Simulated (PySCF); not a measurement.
# C7H10: the cost of one run

Programs: PySCF 2.14.0, with density-fitted response routines of our own. Each step states its level of theory. These are calculated values for one molecule, in the gas phase or a continuum, unless marked as measured. Atoms are numbered from 0 throughout.

## 1. The molecule as given

17 atoms, charge 0, multiplicity 1; geometry from: GFN2-xTB. The atoms were then displaced at random by about 0.01 Å, so the start is not that level's minimum.

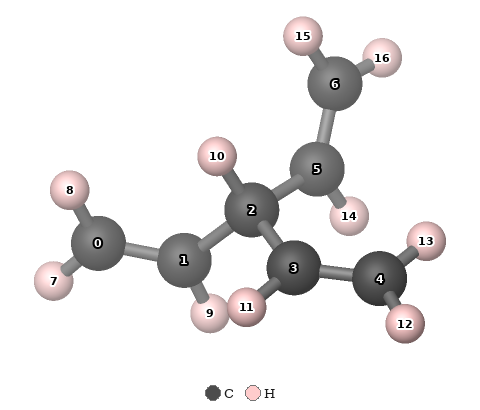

The starting geometry (carbon dark grey, hydrogen pink), atoms numbered.

## 2. Relaxing the molecule at PBE0-D3(BJ)/def2-SVP

The job: settings as JSON, then the geometry in Å.

```
{"job": {"xc": "PBE0", "basis": "def2-SVP", "d3": "d3bj", "grid": 1, "shake": 0.01, "kind": "geom"}, "charge": 0, "multiplicity": 1}
C     -0.957340    -0.211720     2.549900
C     -1.046260    -0.147460     1.226930
C      0.136870    -0.136330     0.307720
C      0.166470    -1.382060    -0.531770
C      0.289910    -1.435620    -1.847420
C      0.129920     1.124400    -0.510650
C      1.123280     1.999600    -0.549120
H     -1.847840    -0.187390     3.153860
H     -0.037920    -0.209570     3.089050
H     -1.999830    -0.116830     0.733630
H      1.059940    -0.155580     0.934750
H     -0.020630    -2.293750     0.043120
H      0.241620    -2.350450    -2.385970
H      0.444380    -0.538370    -2.416210
H     -0.776800     1.265890    -1.078560
H      2.023900     1.879590     0.018610
H      1.053830     2.907460    -1.147830
```

The run is started by

```bash
> OMP_NUM_THREADS=1 python probes_run.py task.json out
```

This one command runs all jobs of the session in turn.

Q: Estimate the wall time and peak memory of this first job on 1 thread of Arm Neoverse V1, shared host.

About 51 s, with a peak of 0.62 GiB.
